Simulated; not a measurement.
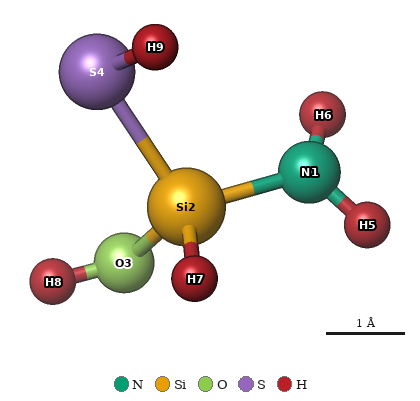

**Figure 1.** The input geometry (ball-and-stick view, seen at a tilt; atoms are numbered from 1 in the order of the input). Bond lengths as drawn: H–N 1.01 Å, H–O 0.96 Å, H–S 1.34 Å, H–Si 1.48 Å, N–Si 1.70 Å, O–Si 1.64 Å and S–Si 2.14 Å.

## Single-point calculation of SiNH$_{5}$SO

System: SiNH$_{5}$SO, SMILES N[SiH](O)S.
Method: RKS CAM-B3LYP-d3bj/def2-TZVPP.

The geometry comes from this level: PBE0-D4/def2-TZVP.

### Input
```yaml
crystal:
  periodic: [false, false, false]
  atoms:
    - {symbol: N, position_ang: [-0.393010, 0.535022, -1.267667]}
    - {symbol: Si, position_ang: [0.340143, -0.084498, 0.130100]}
    - {symbol: O, position_ang: [0.626685, -1.700255, 0.026324]}
    - {symbol: S, position_ang: [-0.967405, 0.144035, 1.805214]}
    - {symbol: H, position_ang: [0.158277, 0.759381, -2.080155]}
    - {symbol: H, position_ang: [-1.339440, 0.288762, -1.507868]}
    - {symbol: H, position_ang: [1.608409, 0.661215, 0.319458]}
    - {symbol: H, position_ang: [0.997220, -2.136602, 0.795562]}
    - {symbol: H, position_ang: [-0.942379, 1.486640, 1.761832]}
basis:
  gaussian: {orbitals: def2-TZVPP, point_charges: [{charge: 1.00, position_ang: [6.556, -0.989, -0.164]}]}
hamiltonian: {xc: {name: CAM-B3LYP}, dispersion: d3bj}
scf: {lower_state_search: light}
charge: 1
output: {forces: true}
```

Launched with:
```bash
dft run in.yaml --threads 2 --pin off --events-out ev --progress --plain --max-ram 4352MiB
```

### What the program printed
```
Error: YAML parse error: error: line 17 column 1: unknown field `charge`, expected one of crystal, accuracy, basis, kpoints, hamiltonian, magnetization, projection, total_charge, correlation, batch, efield, external_charges, scf, relax, neb, saddle, md, ramp, phonons, dielectric, real_time, elastic, magnetic_configurations, gw, evaluate, workflow, output, checkpoint, execution
  --> <input>:17:1
   |
15 | hamiltonian: {xc: {name: CAM-B3LYP}, dispersion: d3bj}
16 | scf: {lower_state_search: light}
17 | charge: 1
   | ^ unknown field `charge`, expected one of crystal, accuracy, basis, kpoints, hamiltonian, magnetization, projection, total_charge, correlation, batch, efield, external_charges, scf, relax, neb, saddle, md, ramp, phonons, dielectric, real_time, elastic, magnetic_configurations, gw, evaluate, workflow, output, checkpoint, execution
18 | output: {forces: true}
   |
```

### What the run reported

| quantity | value |
| --- | --- |
| outcome | refused by the program |
| hardware | 2 threads of Arm Neoverse V1, 23 GiB of memory available, shared host |

### Diagnosis

This input holds a deliberate fault: key. The program refused the input: “YAML parse error: error: line 17 column 1: unknown field `charge`, expected one of crystal, accuracy, basis, kpoints, hamiltonian, magnetization, projection, total_charge, correlation, batch, efield, external_charges, scf, relax, neb, saddle, md, ramp, phonons, dielectric, real_time, elastic, magnetic_configurations, …”

Time and hardware: the run behind this (9 atoms in its input) lasted 0.05 s of wall time on 2 threads of Arm Neoverse V1. The machine was shared, so the time is rough. The program was a development build.
